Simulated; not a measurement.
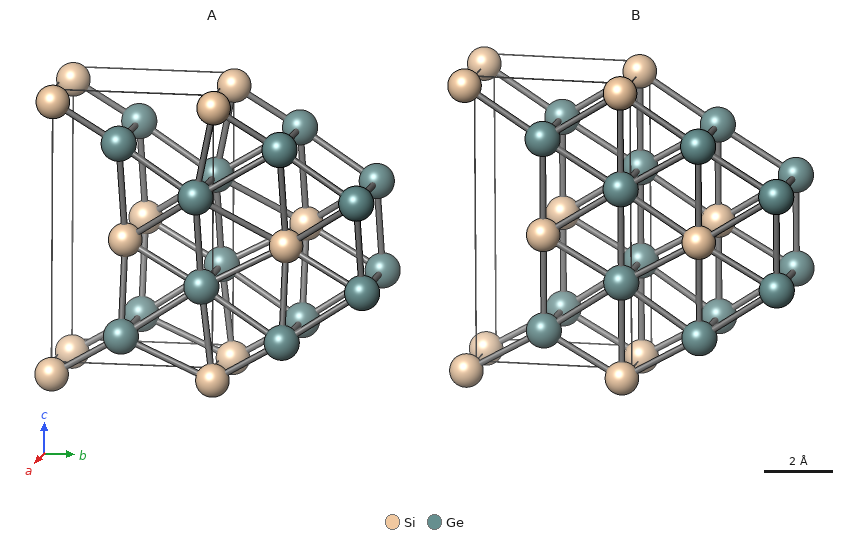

Two geometries of solid SiGe2 (a generated structure, set up in P1) (coarse preliminary run), drawn at one scale. One is the start of a relaxation, the other its converged end. A ball-and-stick model of the cell of the calculation, repeated 2 × 2 × 1 with one cell outlined, seen slightly off an axis.

These are results of DFT PBE, scalar-relativistic, plane waves, PAW, not measurements. (plane-wave cutoff 420 eV; k-point mesh 8 × 4 × 4; occupations gaussian; smearing width 0.2 eV; no spin polarisation; cell and atoms relaxed; force threshold 0.025 eV/Å; at most 60 steps)

**Which of the two is the end point?**

Structure B is the relaxed one. The energy falls by 0.783 eV per cell of the calculation in 12 accepted moves (14 points after the start). The largest force component goes from 2.6 to 0.009 eV/Å. The pressure goes from 5.33 to 0.04 GPa. The line search rejected the trial step at point 3 of the run, counted from 0. At 1 point the geometry stayed and the basis and grid were re-selected for the new cell (energy shift of 0.9 meV per cell of the calculation at most each time). A Si atom moves most relative to the cell: 0.38 Å roughly along [−1 −1 0]. Largest moves by element: Si 0.38 Å, Ge 0.23 Å. The volume changes by +2.3 %, with a 2.629 → 2.647 Å (+0.7 %), b 4.841 → 4.692 Å (−3.1 %), c 8.259 → 8.657 Å (+4.8 %), α 89.0° → 90.0°, β 91.1° → 90.0°, γ 91.2° → 90.0°. Some distances before and after: Ge–Si 2.299 → 2.785 Å, Ge–Si 3.180 → 2.785 Å, Ge–Ge 2.488 → 2.838 Å, Ge–Si 2.999 → 2.700 Å. Bond angles that change, for instance: Ge–Si–Ge 161.8° → 177.0°, Si–Ge–Ge 165.3° → 178.4°, Si–Ge–Ge 81.0° → 90.0°. The space group (tolerance 0.01 Å) goes from P1 (No. 1) to Pmma (No. 51). The run took 7 min on 1 thread of Arm Neoverse V1, with other jobs on the host, peak memory 0.47 GiB.
